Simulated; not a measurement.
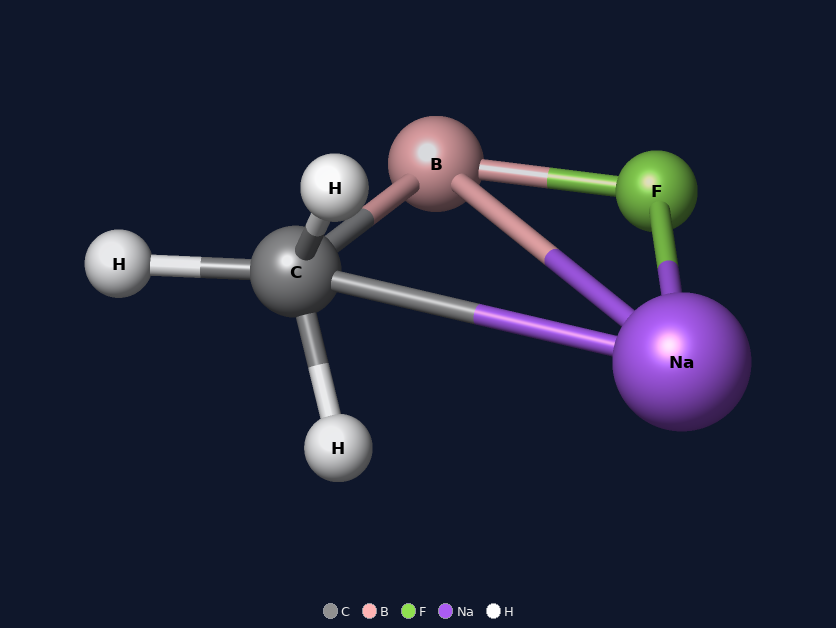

Ball-and-stick drawing of a structure.

The computed structure is the end point of a PBE0-D4/def2-TZVP optimisation. No frequency run is at hand to confirm it as a minimum.

What is the molecular formula?

Answer. CH3BFNa, 7 atoms: 1 carbon, 3 hydrogen, 1 boron, 1 fluorine and 1 sodium.

How many bonds of each kind are drawn?

Answer. 3 C–H, 1 C–B, 1 B–F, 1 C–Na, 1 F–Na, 1 B–Na. Sticks follow a distance rule.

How many sets of symmetry-equivalent atoms are there?

Answer. 6: 1 C, 1 B, 1 F, 1 Na, 1 H, 2 H.

The parts below concern this one geometry. Atoms keep their numbers from picture to picture.

### Dipole moment

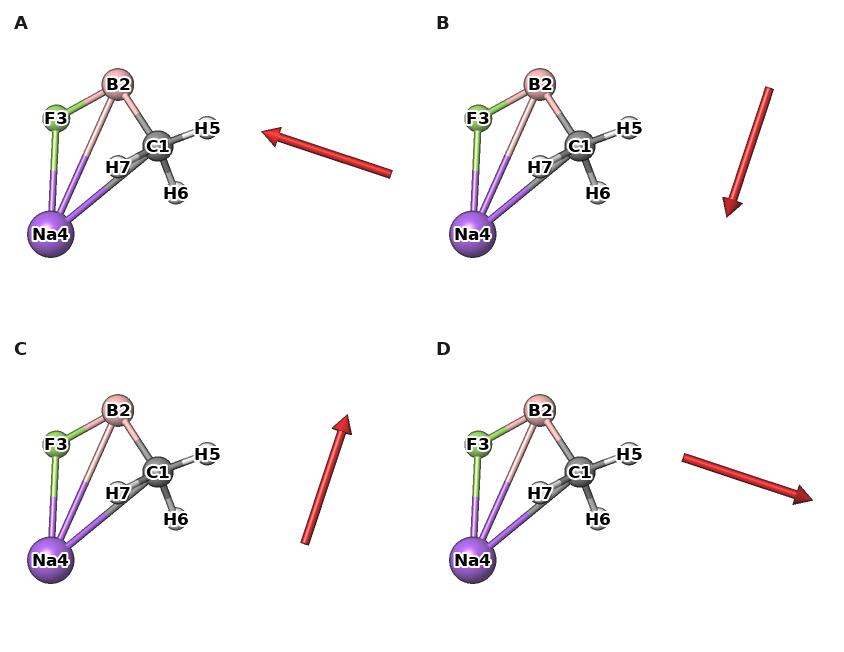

The same molecule four times, each with an arrow. No frequency run is at hand to confirm it as a minimum. Method: RKS PBE0-D4/def2-TZVP.

Which arrow points along the dipole moment, from the negative to the positive end?

Answer. B. The dipole moment is 7.49 D; it points from the side of B2 to the side of Na4 (the outermost atoms at the two ends).

### Electronic properties

No frequency run is at hand to confirm it as a minimum. Level of theory: RKS PBE0-D4/def2-TZVPP.

Computed properties:

- HOMO energy (Kohn–Sham orbital): −3.72 eV
- LUMO energy (Kohn–Sham orbital): −2.00 eV
- HOMO–LUMO gap: 1.72 eV
- dispersion correction: −8.9 kJ/mol

### Charges

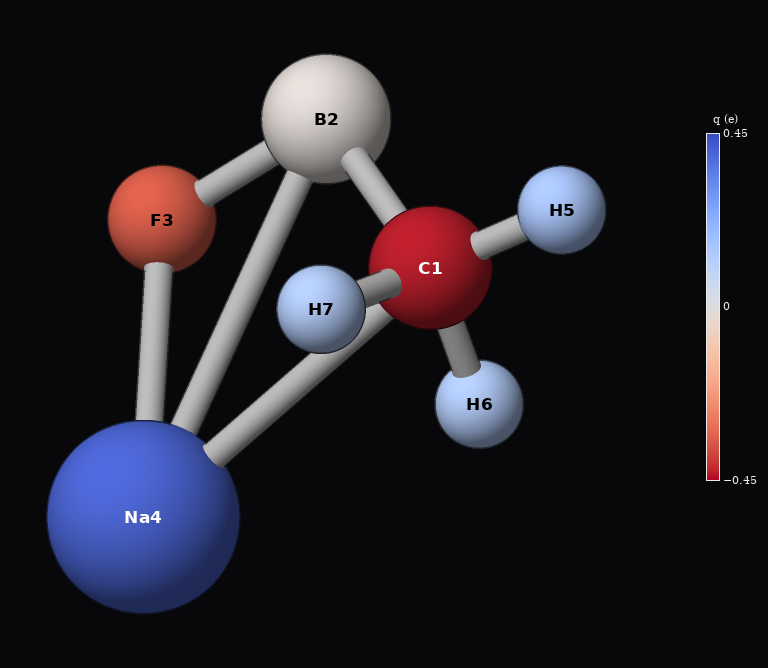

Atoms are coloured by their Mulliken charges. No frequency run is at hand to confirm it as a minimum. Method: RKS PBE0-D4/def2-TZVP.

Which atom carries the highest charge (most positive or least negative)?

Answer. Na4 (0.39 e).

And the lowest?

Answer. C1 (−0.43 e).

List the Mulliken charges.

```csv
atom,value (e)
C1,−0.43
B2,−0.02
F3,−0.34
Na4,0.39
H5,0.14
H6,0.12
H7,0.12
```

Mulliken values depend strongly on the basis set and can even reverse the polarity of a bond.

Wall times with 7 atoms in the input: PBE0-D4/def2-TZVPP, 2 s; PBE0-D4/def2-TZVP, 17 s. They ran on 2 threads of Arm Neoverse V2. Launch command: `dft run in.yaml --threads 2 --pin off --events-out ev --progress --plain --max-ram 4352MiB`. The times give a sense of scale, and aren't a controlled comparison. The hosts were shared with other jobs. The program was a development build.
